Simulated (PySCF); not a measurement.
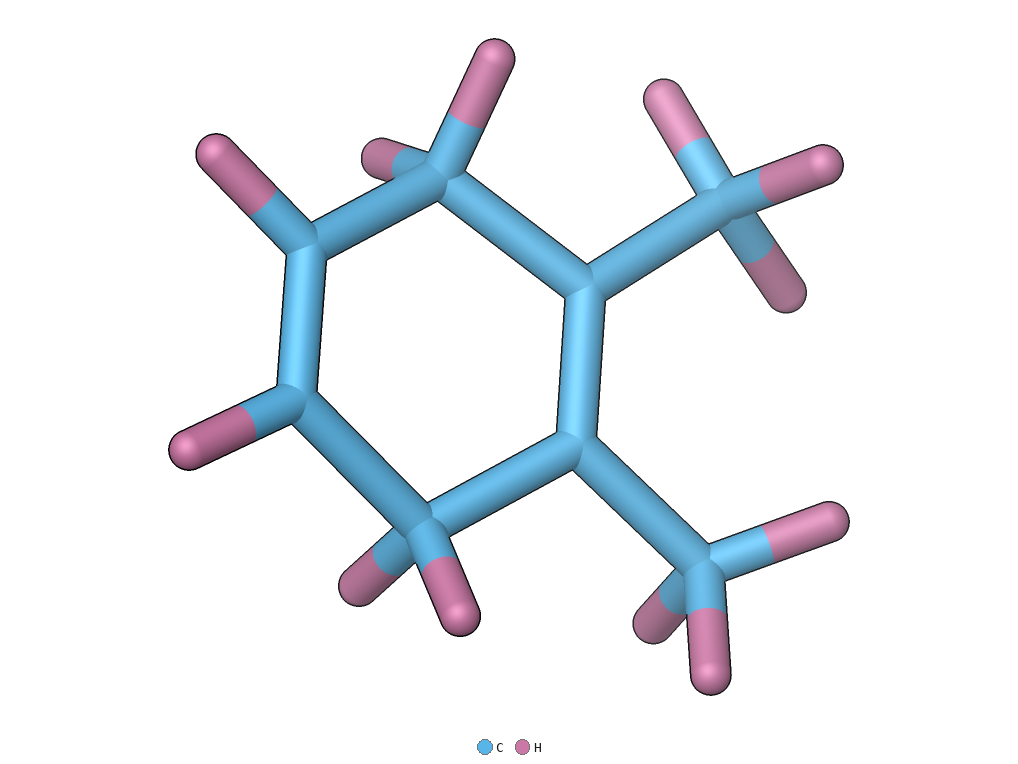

Geometry: a frame of a GFN2-xTB molecular-dynamics simulation, not a minimum. Method: PBE0/pcSseg-1, gas phase (PySCF 2.14.0).

### Estimate the LUMO energy (Kohn–Sham orbital).

0.72 eV.

### Give the HOMO energy (Kohn–Sham orbital) at this level.

−6.31 eV.

### Give the dipole moment at this level.

0.60 D.

The PBE0/pcSseg-1 NMR shielding run behind this (20 atoms in its input) took 91 s of wall time on one thread (processor not recorded).
